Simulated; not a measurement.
A series of calculations on CH₅ClSn

**1. Relaxation**

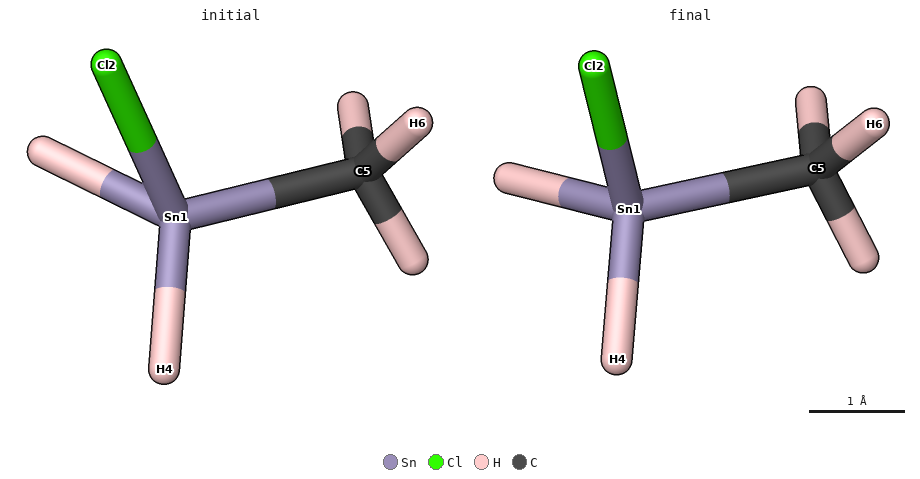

The structure of CH5ClSn before (left) and after (right) a relaxation, at one scale.

The picture is a stick view, seen at a tilt.

The run was meant to prepare an end point of a later path (reaction) calculation, from a guessed geometry; whether the relaxed structure still is that end point isn't judged here.

Theory: RKS PBE/def2-SVP. Settings: no spin polarisation; force threshold 0.03 eV/Å; at most 50 steps.

Q: Describe what moved and what it gained.

A: The largest move after the best rigid fit is that of an H atom, 0.48 Å. Largest moves by element: H 0.48 Å, Cl 0.37 Å, Sn 0.12 Å, C 0.07 Å. Near-neighbour distances that change, for instance: Cl–Sn 2.394 → 2.387 Å, H–Sn 1.722 → 1.729 Å. Among the angles between lasting bonds that change: Cl–Sn–H 76.8° → 105.9°, H–Sn–C 120.1° → 113.5°, H–Sn–H 118.1° → 111.7°. The energy falls by 42.9 kJ/mol in 5 geometry steps. Largest force component: 1.1 eV/Å at the start, 0.017 eV/Å at the end. The run took 30 s on 1 thread of Intel(R) Xeon(R) Processor @ 2.50GHz (Skylake/Cascade Lake) (shared host), peak memory 0.14 GiB.

**2. Relaxation**

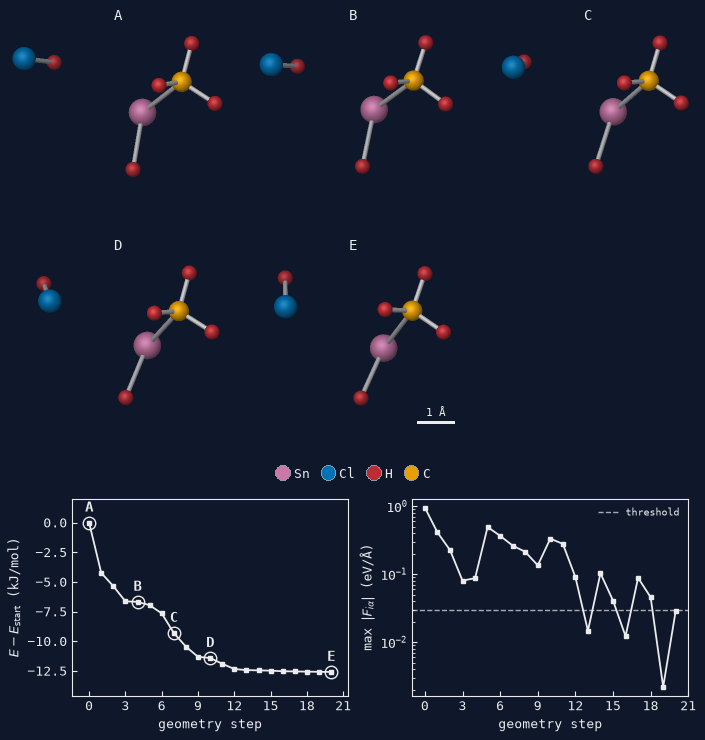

Frames of a relaxation of CH5ClSn, marked on the history of the run. Style: ball-and-stick. Shown at a tilt.

The run was meant to prepare an end point of a later path (reaction) calculation, from a guessed geometry; whether the relaxed structure still is that end point isn't judged here.

Level of theory: RKS PBE/def2-SVP. (no spin polarisation; force threshold 0.03 eV/Å; at most 50 steps)

Describe the path.

Answer. The Cl atom moves most after the best rigid fit: 0.91 Å. By element the largest moves are Cl 0.91 Å, H 0.47 Å, Sn 0.27 Å, C 0.14 Å. Near-neighbour distances that change, for instance: Cl–Sn 3.606 → 2.990 Å, Cl–H 1.342 → 1.301 Å, C–Sn 2.223 → 2.236 Å. Among the angles between lasting bonds that change: Sn–C–H 109.7° → 111.8°. The energy falls by 12.6 kJ/mol in 20 geometry steps. The largest force component goes from 0.95 to 0.029 eV/Å. The forces were under the threshold at step 13 (counted from 0), but the run went on from there. Cost: 87 s on 1 thread of Intel(R) Xeon(R) Processor @ 2.50GHz (Skylake/Cascade Lake), with other jobs on the host, peak memory 0.13 GiB. From step 0 to 4: the Cl atom moves most (0.41 Å), energy −6.68 kJ/mol. From step 4 to 7: an H atom moves most (0.28 Å), energy −2.63 kJ/mol. From step 7 to 10: an H atom moves most (0.36 Å), energy −2.11 kJ/mol. From step 10 to 20: an H atom moves most (0.30 Å), energy −1.17 kJ/mol.

```csv
step,"E − E(0), kJ/mol","largest force component, eV/Å"
0,0.00,0.9544
1,-4.23,0.4134
2,-5.35,0.2273
3,-6.64,0.0806
4,-6.68,0.0876
5,-6.96,0.4960
6,-7.65,0.3679
7,-9.30,0.2641
8,-10.46,0.2140
9,-11.31,0.1354
10,-11.42,0.3346
11,-11.90,0.2802
12,-12.34,0.0911
13,-12.43,0.0147
14,-12.46,0.1033
15,-12.48,0.0411
16,-12.53,0.0123
17,-12.55,0.0885
18,-12.57,0.0460
19,-12.58,0.0022
20,-12.59,0.0290
```

Limits of the set-up: the start holds two separate molecules, 2.9 Å apart at their closest, whose relative position is a soft coordinate and is computed without a dispersion correction.

**3. Path**

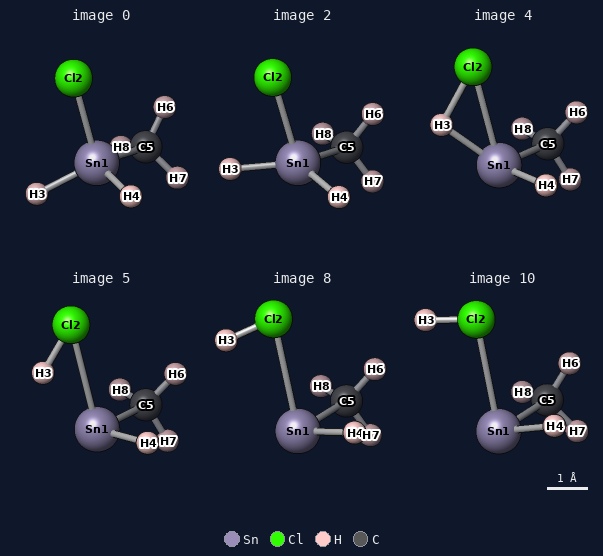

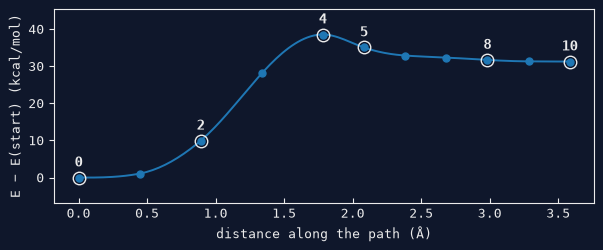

A search for the minimum-energy path of CH5ClSn by the nudged elastic band. Images are numbered from 0 (start) to 10 (end). Style: ball-and-stick. Shown from a free direction.

Level of theory: RKS PBE/def2-SVP. Set-up: 9 movable images; climbing image; force threshold 0.03 eV/Å; iteration limit 60; starting path through a guess of the saddle point.

> Describe the mechanism and the energy profile.

A hydrogen atom shifts from one atom to another. Breaking: Sn1–H3 (1.73 → 1.83 at the top → 3.38 Å). Forming: Cl2–H3 (3.31 → 1.71 at the top → 1.30 Å). The highest point, image 4, lies 38.5 kcal/mol above the start and 7.3 kcal/mol above the end; the end is at +31.3 kcal/mol relative to the start. The band converged in 16 iterations. The largest component of the band force went from 4.6 to 0.024 eV/Å. The climbing image converged on the top of the path. Its vibrational analysis gives one imaginary mode (754i cm⁻¹), as a transition state must have.
